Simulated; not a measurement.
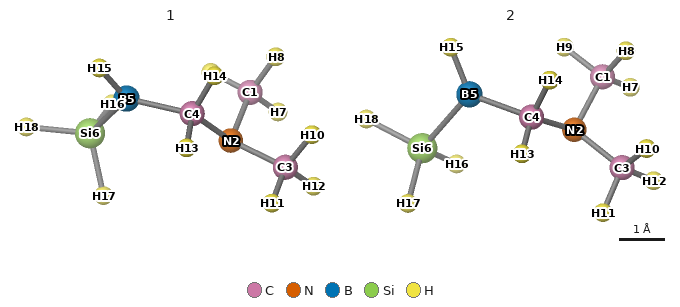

Two geometries of C3H12BNSi, drawn at one scale. One is the start of a relaxation, the other its converged end. A ball-and-stick model, seen at a tilt.

Level of theory: RKS BHLYP-D4/STO-3G. (no spin polarisation; force threshold 0.015 eV/Å; at most 40 steps)

> Which geometry has the lower energy?

Structure 1 is the relaxed one. The run was meant to prepare an end point of a later path (torsion) calculation, from a guessed geometry; whether the relaxed structure still is that end point isn't judged here. The largest moves after the best rigid fit, 1.36 Å, are those of H16 and H17. By element the largest moves are H 1.36 Å, C 0.53 Å, Si 0.43 Å, N 0.29 Å, B 0.27 Å. Some distances before and after: C4–H13 1.000 → 1.103 Å, C1–H9 1.176 → 1.093 Å, C3–H11 1.148 → 1.094 Å, C1–N2 1.443 → 1.496 Å. Among the angles between lasting bonds that change: H13–C4–H14 115.5° → 105.3°, N2–C4–B5 107.3° → 115.1°, B5–C4–H14 107.0° → 112.7°. Among other motions, groups turn about C4–B5 by about 40°. The energy falls by 0.999 eV in 26 accepted moves (30 points after the start). Largest force component: 7.1 eV/Å at the start, 0.0081 eV/Å at the end. The line search rejected the trial steps at points 11, 18, 19, 25 of the run, counted from 0. The forces were under the threshold at step 20 (counted from 0), but the run went on from there.

Limits of the set-up: STO-3G is a minimal basis, so the numbers are rough.

Time and hardware: the BHLYP-D4/STO-3G relaxation behind this (18 atoms in its input) took 1.8 min (wall time) on one thread of Intel Xeon Platinum 8488C (Sapphire Rapids), with a peak memory of 0.18 GiB. Command: `dft run input.yaml --threads 1 --pin off --max-ram 2048MiB --backend cpu --events-out ev --progress --plain --runs-dir out`. The host was shared, so the time is rough. The program was a development build.
